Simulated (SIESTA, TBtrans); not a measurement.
# Transport through 1 layer of LiF(001) between Al(100) leads, first of a series, part 2 of 4

Aim: the trend of the conductance over a series that starts from 1 layer of LiF(001) between Al(100) leads. The current runs along the third cell vector; the first and last atoms are layers of the leads.

SIESTA 5.4.2 and TBtrans 5.4.2; PBE, numerical atomic orbitals (DZP), PseudoDojo norm-conserving files converted to PSML; Green functions with half-infinite leads (the session's first sound run).

So far. Step 2 (The electrode): SIESTA lists orbital radii in bohr. The longest on the lead's atoms, 7.97 bohr, is 4.22 Å, so two such orbitals overlap up to 8.43 Å; the nearest atoms of layers two apart are 10.30 Å apart. The projectors of the pseudopotentials let the Hamiltonian reach a little farther than the overlap. Step 3 (Self-consistent junction, 0 V, 15 atoms, case layers 1): This run is periodic; the leads' self-energies come in only at the next step.

## Step 4: T(E) at 0 V, 15 atoms, case layers 1

This step: PBE, numerical atomic orbitals (DZP), PseudoDojo norm-conserving files converted to PSML; Hamiltonian of the periodic cell between leads' self-energies (TBtrans 5.4.2).

With the Hamiltonian fixed, the transmission follows on an energy grid along the real axis; no further self-consistency is needed.

Contents of TBT.fdf:

```
TS.Voltage 0 eV
TBT.HS DEV.TSHS
%block TBT.k
  18 0 0 0.0
  0 18 0 0.0
  0 0 1 0.0
%endblock TBT.k
%block TBT.Contour.line
  from -1.02 eV to 1.02 eV
  delta 0.04 eV
  method mid-rule
%endblock TBT.Contour.line
TBT.T.Bulk true
TBT.DOS.Gf true
TBT.T.Eig 0
TBT.Elecs.Eta 0.0001 eV
%include DEV.fdf
```

Started as:

```sh
> OMP_NUM_THREADS=1 mpirun -n 4 tbtrans TBT.fdf > s0.tbt0.out
```

The program printed:

```text
[set-up: chosen lines alone; mixer, timer, moment and ruler lines and repeats of a warning are left out throughout]
                           *  WELCOME TO TBtrans  *
reinit: Reading from file TBT.fdf
reinit: System Label: DEV
tbt: Number of transport k-points = 164
tbt: Electronic temperature (reference)             =  300.0000 K
tbt: No applied bias
tbt:           >> Electrodes <<
tbt: >> Left
tbt:   Chemical shift                               =    0.000000 eV
tbt:   Electronic temperature                       =  300.000000 K
tbt:   Electrode self-energy imaginary Eta          =  0.1000E-03 eV
tbt: >> Right
tbt:   Chemical shift                               =    0.000000 eV
tbt:   Electronic temperature                       =  300.000000 K
tbt:   Electrode self-energy imaginary Eta          =  0.1000E-03 eV
ts:              >> TBtrans contour <<
 Left principal cell is perfect!
 Right principal cell is perfect!
Region (7): [A]-device
  [ 5 -- 11 ]
  [ 1 -- 4 ]
  [ 5 -- 8 ]
  [ 12 -- 15 ]
  [ 8 -- 11 ]
Region (3): [TRI] device region
tbt: [memory] sum of electrode and sparse: 10.723 MB
tbt: Estimated file size of DEV.TBT.nc: 6.104 MB
[...]
Currents (ensure entire Fermi function window):
Left -> Right, V [V] / I [A]:  0.00000     V /  0.00000     A
Left -> Right, V [V] / P [W]:  0.00000     V /  0.00000     W
```

Run time: 41 s. Hardware: 4 MPI ranks of Arm Neoverse V2, shared host; peak memory 0.21 GiB.

Numbers from this step:

- transmission at the Fermi level: 0.06274
- open channels of the lead: 1.682
- conductance: 0.06466 G₀
- conductance per area: 6.14e13 S/m²

One spin. Transmission against energy, zero at the Fermi level:

| energy (eV) | transmission |
| --- | --- |
| -1.000 | 0.0442 |
| -0.840 | 0.0454 |
| -0.720 | 0.0753 |
| -0.680 | 0.0498 |
| -0.520 | 0.0462 |
| -0.400 | 0.0448 |
| -0.240 | 0.0594 |
| -0.080 | 0.0744 |
| -0.040 | 0.0845 |
| 0.000 | 0.0627 |
| 0.080 | 0.0523 |
| 0.240 | 0.0832 |
| 0.400 | 0.0578 |
| 0.520 | 0.0737 |
| 0.600 | 0.110 |
| 0.680 | 0.0839 |
| 0.840 | 0.0578 |
| 0.880 | 0.0776 |
| 1.000 | 0.0760 |

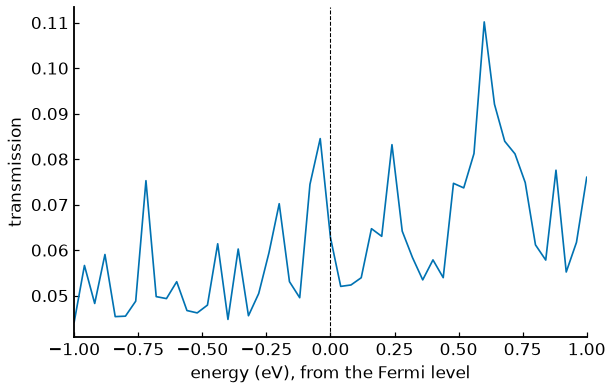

Transmission against energy.

At the mean Fermi level; k in fractions of b1, b2. Transmission by k, the first 40 of 164 rows:

| k1 | k2 | weight | t |
| --- | --- | --- | --- |
| -0.4444 | 0 | 0.006173 | 0.1611 |
| -0.3889 | 0 | 0.006173 | 7.25e-4 |
| -0.3333 | 0 | 0.006173 | 2.49e-5 |
| -0.2778 | 0 | 0.006173 | 0.03287 |
| -0.2222 | 0 | 0.006173 | 0.05547 |
| -0.1667 | 0 | 0.006173 | 0.07509 |
| -0.1111 | 0 | 0.006173 | 0.09388 |
| -0.05556 | 0 | 0.006173 | 0.1084 |
| 0 | 0 | 0.003086 | 0.1133 |
| 0.5 | 0 | 0.003086 | 0.1674 |
| -0.4444 | 0.05556 | 0.006173 | 0.1555 |
| -0.3889 | 0.05556 | 0.006173 | 0.2454 |
| -0.3333 | 0.05556 | 0.006173 | 4.57e-5 |
| -0.2778 | 0.05556 | 0.006173 | 0.02622 |
| -0.2222 | 0.05556 | 0.006173 | 0.05101 |
| -0.1667 | 0.05556 | 0.006173 | 0.07028 |
| -0.1111 | 0.05556 | 0.006173 | 0.0888 |
| -0.05556 | 0.05556 | 0.006173 | 0.1033 |
| 0 | 0.05556 | 0.006173 | 0.1084 |
| 0.05556 | 0.05556 | 0.006173 | 0.1033 |
| 0.1111 | 0.05556 | 0.006173 | 0.0888 |
| 0.1667 | 0.05556 | 0.006173 | 0.07028 |
| 0.2222 | 0.05556 | 0.006173 | 0.05101 |
| 0.2778 | 0.05556 | 0.006173 | 0.02622 |
| 0.3333 | 0.05556 | 0.006173 | 4.57e-5 |
| 0.3889 | 0.05556 | 0.006173 | 0.2454 |
| 0.4444 | 0.05556 | 0.006173 | 0.1555 |
| 0.5 | 0.05556 | 0.006173 | 0.1588 |
| -0.4444 | 0.1111 | 0.006173 | 0.1366 |
| -0.3889 | 0.1111 | 0.006173 | 0.3618 |
| -0.3333 | 0.1111 | 0.006173 | 1.44e-4 |
| -0.2778 | 0.1111 | 0.006173 | 5.98e-5 |
| -0.2222 | 0.1111 | 0.006173 | 0.03774 |
| -0.1667 | 0.1111 | 0.006173 | 0.05758 |
| -0.1111 | 0.1111 | 0.006173 | 0.07504 |
| -0.05556 | 0.1111 | 0.006173 | 0.0888 |
| 0 | 0.1111 | 0.006173 | 0.09388 |
| 0.05556 | 0.1111 | 0.006173 | 0.0888 |
| 0.1111 | 0.1111 | 0.006173 | 0.07504 |
| 0.1667 | 0.1111 | 0.006173 | 0.05758 |

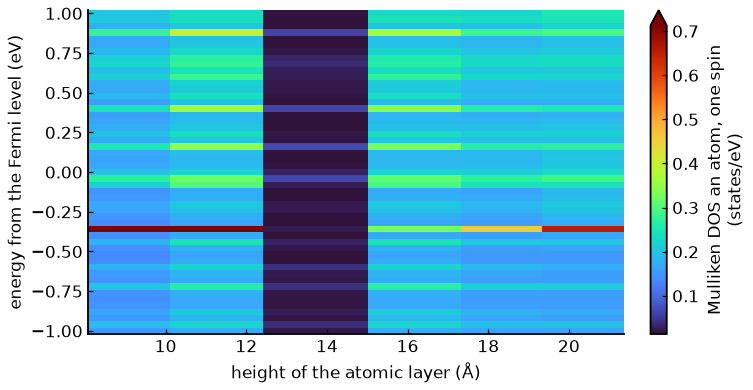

Mulliken DOS an atom, one spin over height of the atomic layer and energy from the Fermi level.

One spin. The open channels of the lead by energy, zero at the Fermi level:

| energy (eV) | open channels of the lead |
| --- | --- |
| -1.000 | 1.55 |
| -0.920 | 1.53 |
| -0.800 | 1.56 |
| -0.720 | 1.56 |
| -0.600 | 1.53 |
| -0.520 | 1.53 |
| -0.400 | 1.56 |
| -0.320 | 1.51 |
| -0.200 | 1.55 |
| -0.120 | 1.53 |
| 0.000 | 1.68 |
| 0.120 | 1.70 |
| 0.200 | 1.75 |
| 0.320 | 1.74 |
| 0.400 | 1.68 |
| 0.480 | 1.70 |
| 0.600 | 1.75 |
| 0.720 | 1.77 |
| 0.800 | 1.75 |
| 0.880 | 1.81 |
| 1.000 | 1.89 |

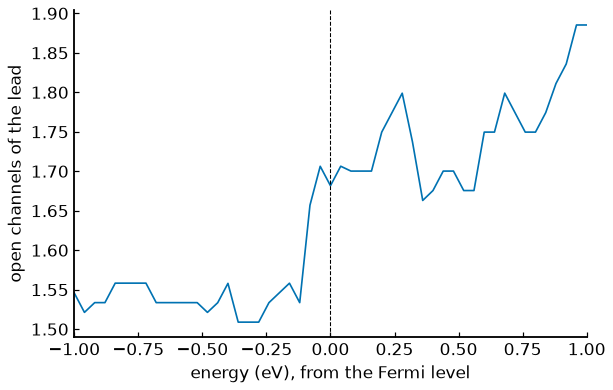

Open channels of the lead against energy.

One spin; device region. The density of states, device by energy, zero at the Fermi level; read off at these points:

| energy (eV) | density of states, device (states/eV) |
| --- | --- |
| -1.000 | 0.867 |
| -0.840 | 0.831 |
| -0.680 | 0.849 |
| -0.520 | 0.801 |
| -0.400 | 0.840 |
| -0.360 | 3.51 |
| -0.240 | 0.973 |
| -0.080 | 1.36 |
| -0.040 | 1.58 |
| 0.000 | 1.15 |
| 0.080 | 0.955 |
| 0.160 | 1.59 |
| 0.240 | 1.13 |
| 0.400 | 1.58 |
| 0.520 | 0.999 |
| 0.680 | 1.30 |
| 0.840 | 0.970 |
| 0.880 | 1.75 |
| 1.000 | 1.17 |

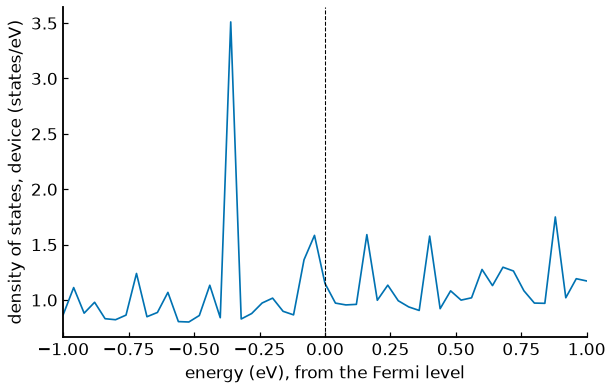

Density of states, device against energy.

The conductance is 0.0647 G0. By hand: With G0 = 2e²/h = 77.48 µS, G = 0.0647 × 77.48 µS = 5.01 µS, a resistance of 200 kΩ a cell. Per area that is a resistance of 0.0163 Ω µm².

## Step 5: The junction at zero bias, 16 atoms, case layers 2

This step: PBE, numerical atomic orbitals (DZP), PseudoDojo norm-conserving files converted to PSML; periodic run of the junction (SIESTA 5.4.2).

System of this step: 2 layers of LiF(001) between Al(100) leads. The cell holds 16 atoms: 12 Al, 2 F and 2 Li. Its edges and angles: a = 2.857 Å, b = 2.857 Å, c = 29.450 Å, α = 90.0°, β = 90.0°, γ = 90.0°. Regions: left electrode layer, 4 atoms (4 Al); scattering region, 8 atoms (4 Al, 2 F and 2 Li); right electrode layer, 4 atoms (4 Al). The structure's axis is c.

Changed here: layers 2.

Contents of DEV.fdf:

```
SystemLabel DEV
NumberOfAtoms 16
NumberOfSpecies 3
%block ChemicalSpeciesLabel
  1 13 Al
  2 9 F
  3 3 Li
%endblock ChemicalSpeciesLabel
LatticeConstant 1.0 Ang
%block LatticeVectors
  2.856711 0.000000 0.000000
  0.000000 2.856711 0.000000
  0.000000 0.000000 29.450000
%endblock LatticeVectors
AtomicCoordinatesFormat Ang
%block AtomicCoordinatesAndAtomicSpecies
  0.000000 0.000000 1.010000 1
  1.428356 1.428356 3.030000 1
  0.000000 0.000000 5.050000 1
  1.428356 1.428356 7.070000 1
  0.000000 0.000000 9.090000 1
  1.428356 1.428356 11.110000 1
  1.428356 1.428356 13.710000 2
  0.000000 0.000000 13.710000 3
  0.000000 0.000000 15.740000 2
  1.428356 1.428356 15.740000 3
  0.000000 0.000000 18.340000 1
  1.428356 1.428356 20.360000 1
  0.000000 0.000000 22.380000 1
  1.428356 1.428356 24.400000 1
  0.000000 0.000000 26.420000 1
  1.428356 1.428356 28.440000 1
%endblock AtomicCoordinatesAndAtomicSpecies
XC.Functional GGA
XC.Authors PBE
PAO.BasisSize DZP
PAO.EnergyShift 0.01 Ry
PAO.SplitNorm 0.15
Mesh.Cutoff 300 Ry
ElectronicTemperature 300 K
Spin non-polarized
MaxSCFIterations 200
SCF.MustConverge true
SCF.DM.Tolerance 0.0001
SCF.H.Tolerance 0.001 eV
SCF.Mixer.Method Pulay
SCF.Mixer.Weight 0.05
SCF.Mixer.History 10
WriteMullikenPop 1
PAO.Polarization.NonPerturbative true
%block kgrid.MonkhorstPack
  10 0 0 0.0
  0 10 0 0.0
  0 0 2 0.0
%endblock kgrid.MonkhorstPack
%block TS.Elecs
  Left
  Right
%endblock TS.Elecs
%block TS.Elec.Left
  HS ELEC.TSHS
  DM-init bulk
  chemical-potential Left
  semi-inf-direction -A3
  electrode-position 1
  bulk true
  Eta 0.0001 eV
  Out-of-core true
  tbt.Out-of-core false
%endblock TS.Elec.Left
%block TS.Elec.Right
  HS ELEC.TSHS
  DM-init bulk
  chemical-potential Right
  semi-inf-direction +A3
  electrode-position end -1
  bulk true
  Eta 0.0001 eV
  Out-of-core true
  tbt.Out-of-core false
%endblock TS.Elec.Right
%block TS.ChemPots
  Left
  Right
%endblock TS.ChemPots
%block TS.ChemPot.Left
  mu V/2
  contour.eq
    begin
      C-Left
      T-Left
    end
%endblock TS.ChemPot.Left
%block TS.Contour.C-Left
  part circle
  from -70.0 eV + V/2 to -10 kT + V/2
  points 40
  method g-legendre
%endblock TS.Contour.C-Left
%block TS.Contour.T-Left
  part tail
  from prev to inf
  points 10
  method g-fermi
%endblock TS.Contour.T-Left
%block TS.ChemPot.Right
  mu -V/2
  contour.eq
    begin
      C-Right
      T-Right
    end
%endblock TS.ChemPot.Right
%block TS.Contour.C-Right
  part circle
  from -70.0 eV - V/2 to -10 kT - V/2
  points 40
  method g-legendre
%endblock TS.Contour.C-Right
%block TS.Contour.T-Right
  part tail
  from prev to inf
  points 10
  method g-fermi
%endblock TS.Contour.T-Right
TS.Elecs.Neglect.Principal true
TS.Contours.Eq.Pole 2.5 eV
%block TS.Contours.nEq
  neq
%endblock TS.Contours.nEq
%block TS.Contour.nEq.neq
  part line
  from -|V|/2 - 5 kT to |V|/2 + 5 kT
  delta 0.02 eV
  method mid-rule
%endblock TS.Contour.nEq.neq
Diag.ParallelOverK true
SaveElectrostaticPotential true
DM.UseSaveDM true
SolutionMethod diagon
TS.HS.Save true
```

Started as:

```sh
> OMP_NUM_THREADS=1 mpirun -n 4 siesta DEV.fdf > s1.scf0.out
```

The program printed:

```text
[...]
initatomlists: Number of atoms, orbitals, and projectors:     16   194   258
siesta: k-grid: Number of k-points = 116
Attempting to read DM from file... Failed...
InitMesh: MESH = 30 x 30 x 320 = 288000
[...]
iscf     Eharris(eV)        E_KS(eV)     FreeEng(eV)     dDmax    Ef(eV) dHmax(eV)
[...]
scf:   15    -2493.480231    -2493.480225    -2493.492763  0.000382 -4.878804  0.003465
   scf:   16    -2493.480225    -2493.480225    -2493.492763  0.000027 -4.878762  0.002752
   scf:   17    -2493.480226    -2493.480225    -2493.492764  0.000151 -4.878565  0.001412
   scf:   18    -2493.480226    -2493.480226    -2493.492764  0.000085 -4.878456  0.000802
[...]
SCF Convergence by DM+H criterion
max |DM_out - DM_in|         :     0.0000849213
max |H_out - H_in|      (eV) :     0.0008024657
SCF cycle converged after 18 iterations
siesta:         Total =   -2493.480226
siesta:         Fermi =      -4.878456
Job completed
```

Run time: 58 s. Hardware: 4 MPI ranks; peak memory 1.2 GiB.

The potential energy less E_F, planar mean oscillates, so the rows of the table below give means over windows of 2.02 Å about each position, cut where the curve ends. Its maxima inside the range that stand out by 2 % of the span (Å: eV): 2.0: -2.22, 4.0: -2.23, 6.1: -2.24, 8.0: -2.39, 10.1: -2.29, 12.6: 1.48, 14.7: 0.940, 16.9: 1.44, 19.3: -2.29, 21.4: -2.32, 23.4: -2.24, 25.4: -2.23, 27.4: -2.22. Its minima: 1.0: -12.7, 3.0: -12.7, 5.1: -12.7, 7.1: -12.7, 9.1: -12.7, 11.1: -12.4, 13.7: -12.9, 15.7: -12.9, 18.4: -12.3, 20.3: -12.7, 22.4: -12.7, 24.4: -12.7, 26.4: -12.7, 28.4: -12.7.

Electrostatic, planar mean. The potential energy less E_F, planar mean by z; means over each step:

| z (Å) | potential energy less E_F, planar mean (eV) |
| --- | --- |
| 1.01 | -7.12 |
| 3.03 | -7.13 |
| 5.05 | -7.10 |
| 7.07 | -7.16 |
| 9.09 | -7.17 |
| 11.11 | -6.73 |
| 13.13 | -3.61 |
| 15.15 | -4.11 |
| 17.17 | -2.06 |
| 19.19 | -7.06 |
| 21.21 | -7.18 |
| 23.23 | -7.13 |
| 25.25 | -7.11 |
| 27.27 | -7.13 |
| 29.29 | -8.31 |

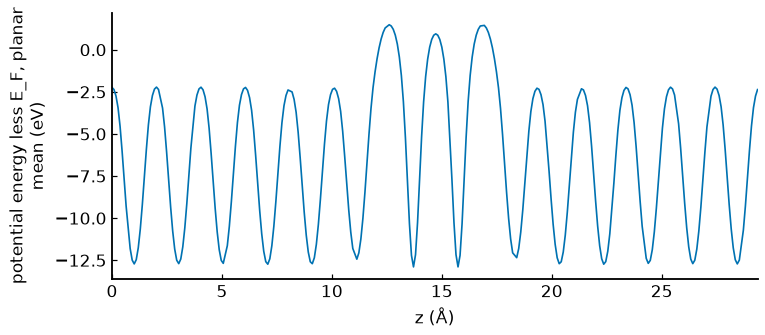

Potential energy less E_F, planar mean against z.

Counted from each run's Fermi level, the end layer's on-site energies lie 0.0080 eV from those of the bulk electrode, a small step on average.

## Step 6: T(E) at 0 V, 16 atoms, case layers 2

This step: PBE, numerical atomic orbitals (DZP), PseudoDojo norm-conserving files converted to PSML; Hamiltonian of the periodic cell between leads' self-energies (TBtrans 5.4.2).

TBT.fdf is that of step 4.

Started as:

```sh
> OMP_NUM_THREADS=1 mpirun -n 4 tbtrans TBT.fdf > s1.tbt0.out
```

The program printed:

```text
[set-up: chosen lines alone; mixer, timer, moment and ruler lines and repeats of a warning are left out throughout]
                           *  WELCOME TO TBtrans  *
reinit: Reading from file TBT.fdf
reinit: System Label: DEV
tbt: Number of transport k-points = 164
tbt: Electronic temperature (reference)             =  300.0000 K
tbt: No applied bias
tbt:           >> Electrodes <<
tbt: >> Left
tbt:   Chemical shift                               =    0.000000 eV
tbt:   Electronic temperature                       =  300.000000 K
[...]
tbt:   Chemical shift                               =    0.000000 eV
tbt:   Electronic temperature                       =  300.000000 K
tbt:   Electrode self-energy imaginary Eta          =  0.1000E-03 eV
ts:              >> TBtrans contour <<
 Left principal cell is perfect!
 Right principal cell is perfect!
Region (8): [A]-device
  [ 5 -- 12 ]
  [ 1 -- 4 ]
  [ 13 -- 16 ]
  [ 8 -- 12 ]
Region (2): [TRI] device region
tbt: [memory] sum of electrode and sparse: 10.706 MB
tbt: Estimated file size of DEV.TBT.nc: 6.295 MB
[...]
Currents (ensure entire Fermi function window):
Left -> Right, V [V] / I [A]:  0.00000     V /  0.00000     A
Left -> Right, V [V] / P [W]:  0.00000     V /  0.00000     W
```

Elapsed: 42 s, on 4 MPI ranks; peak memory 0.21 GiB.

One spin. Table of transmission by energy, zero at the Fermi level:

| energy (eV) | transmission |
| --- | --- |
| -1.000 | 0.00109 |
| -0.840 | 0.00118 |
| -0.680 | 0.00119 |
| -0.520 | 0.00119 |
| -0.400 | 0.00119 |
| -0.240 | 0.00123 |
| -0.080 | 0.0237 |
| 0.000 | 0.00214 |
| 0.080 | 0.00624 |
| 0.240 | 0.00156 |
| 0.320 | 0.0166 |
| 0.400 | 0.00138 |
| 0.520 | 0.00447 |
| 0.560 | 0.0242 |
| 0.640 | 0.0240 |
| 0.680 | 0.0144 |
| 0.840 | 0.0212 |
| 1.000 | 0.00170 |

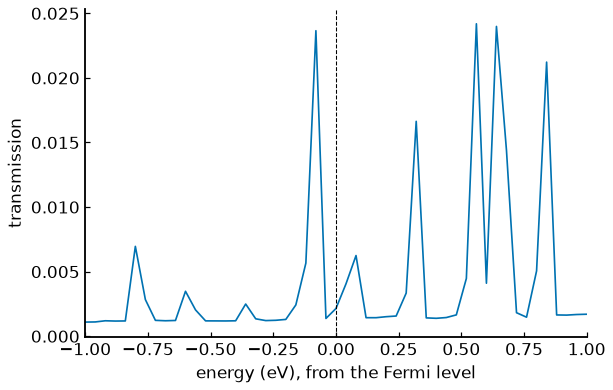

Transmission against energy.

The conductance is 0.00362 G0, 0.056 times that of the case layers 1. That is a thermal mean; T at the Fermi level itself gives 0.00214 G0, and T(E) is not smooth near it. Per area that is a resistance of 0.291 Ω µm².

## Step 7: The junction at zero bias, 19 atoms, case layers 3

This step: PBE, numerical atomic orbitals (DZP), PseudoDojo norm-conserving files converted to PSML; periodic run of the junction (SIESTA 5.4.2).

System of this step: 3 layers of LiF(001) between Al(100) leads. The cell holds 19 atoms: 13 Al, 3 F and 3 Li. Its edges and angles: a = 2.857 Å, b = 2.857 Å, c = 33.500 Å, α = 90.0°, β = 90.0°, γ = 90.0°. Regions: left electrode layer, 4 atoms (4 Al); scattering region, 11 atoms (5 Al, 3 F and 3 Li); right electrode layer, 4 atoms (4 Al). The structure's axis is c.

Changed here: layers 3.

DEV.fdf, as its differences from that of step 5:

```diff
@@ -1,3 +1,3 @@
 SystemLabel DEV
-NumberOfAtoms 16
+NumberOfAtoms 19
 NumberOfSpecies 3
@@ -12,3 +12,3 @@
   0.000000 2.856711 0.000000
-  0.000000 0.000000 29.450000
+  0.000000 0.000000 33.500000
 %endblock LatticeVectors
@@ -26,8 +26,11 @@
   1.428356 1.428356 15.740000 3
-  0.000000 0.000000 18.340000 1
-  1.428356 1.428356 20.360000 1
-  0.000000 0.000000 22.380000 1
-  1.428356 1.428356 24.400000 1
-  0.000000 0.000000 26.420000 1
-  1.428356 1.428356 28.440000 1
+  1.428356 1.428356 17.770000 2
+  0.000000 0.000000 17.770000 3
+  1.428356 1.428356 20.370000 1
+  0.000000 0.000000 22.390000 1
+  1.428356 1.428356 24.410000 1
+  0.000000 0.000000 26.430000 1
+  1.428356 1.428356 28.450000 1
+  0.000000 0.000000 30.470000 1
+  1.428356 1.428356 32.490000 1
 %endblock AtomicCoordinatesAndAtomicSpecies
```

Started as:

```sh
> OMP_NUM_THREADS=1 mpirun -n 4 siesta DEV.fdf > s2.scf0.out
```

The program printed:

```text
[...]
initatomlists: Number of atoms, orbitals, and projectors:     19   226   297
siesta: k-grid: Number of k-points = 116
Attempting to read DM from file... Failed...
InitMesh: MESH = 30 x 30 x 360 = 324000
[...]
iscf     Eharris(eV)        E_KS(eV)     FreeEng(eV)     dDmax    Ef(eV) dHmax(eV)
[...]
scf:   19    -3426.441222    -3426.441222    -3426.454670  0.000034 -5.056416  0.006703
   scf:   20    -3426.441229    -3426.441226    -3426.454671  0.000383 -5.055952  0.001430
   scf:   21    -3426.441226    -3426.441226    -3426.454671  0.000019 -5.055922  0.001420
   scf:   22    -3426.441226    -3426.441226    -3426.454671  0.000081 -5.055812  0.000818
[...]
SCF Convergence by DM+H criterion
max |DM_out - DM_in|         :     0.0000812836
max |H_out - H_in|      (eV) :     0.0008179926
SCF cycle converged after 22 iterations
siesta:         Total =   -3426.441226
siesta:         Fermi =      -5.055812
Job completed
```

Run time: 83 s. Hardware: 4 MPI ranks; peak memory 1.2 GiB.

The potential energy less E_F, planar mean oscillates, so the rows of the table below give means over windows of 2.05 Å about each position, cut where the curve ends. Its first 14 maxima inside the range that stand out by 2 % of the span (Å: eV): 2.0: -2.19, 4.0: -2.23, 6.0: -2.21, 8.0: -2.36, 10.1: -2.25, 12.7: 1.47, 14.7: 0.946, 16.8: 0.952, 18.9: 1.50, 21.3: -2.29, 23.4: -2.30, 25.4: -2.21, 27.5: -2.21, 29.5: -2.20. Its first 14 minima: 1.0: -12.7, 3.0: -12.6, 5.0: -12.6, 7.1: -12.7, 9.1: -12.7, 11.1: -12.4, 13.8: -12.6, 15.7: -12.9, 17.8: -12.9, 20.4: -12.4, 22.4: -12.7, 24.4: -12.7, 26.5: -12.4, 28.5: -12.7.

Electrostatic, planar mean. Table of potential energy less E_F, planar mean by z; means over each step:

| z (Å) | potential energy less E_F, planar mean (eV) |
| --- | --- |
| 1.02 | -7.03 |
| 3.07 | -7.01 |
| 5.12 | -7.01 |
| 7.17 | -7.06 |
| 9.22 | -7.07 |
| 11.28 | -6.36 |
| 13.32 | -3.79 |
| 15.37 | -4.04 |
| 17.42 | -4.04 |
| 19.47 | -3.49 |
| 21.52 | -7.12 |
| 23.57 | -7.23 |
| 25.62 | -7.15 |
| 27.67 | -7.14 |
| 29.72 | -7.15 |
| 31.77 | -7.15 |

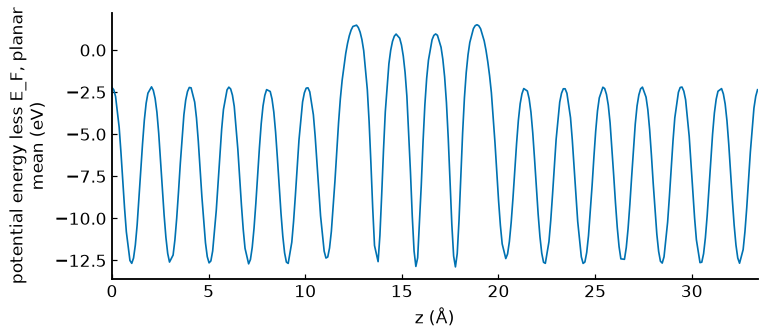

Potential energy less E_F, planar mean against z.

Counted from each run's Fermi level, the end layer's on-site energies lie 0.023 eV from those of the bulk electrode, a small step on average.

(Continued in part 3 of 4.)

[Logs are printed without paths, hosts, clocks, repeated set-up lines and the standing remarks that a program may print on its own settings, such as how far it seeks lower states.]

[Hosts, paths, dates, database ids (printed as entryN), source tags and the programs' standing remarks are cut or masked in the printed files.]

[The hand estimate by Mott's formula is printed only where it lies within 25 % of the full integral.]
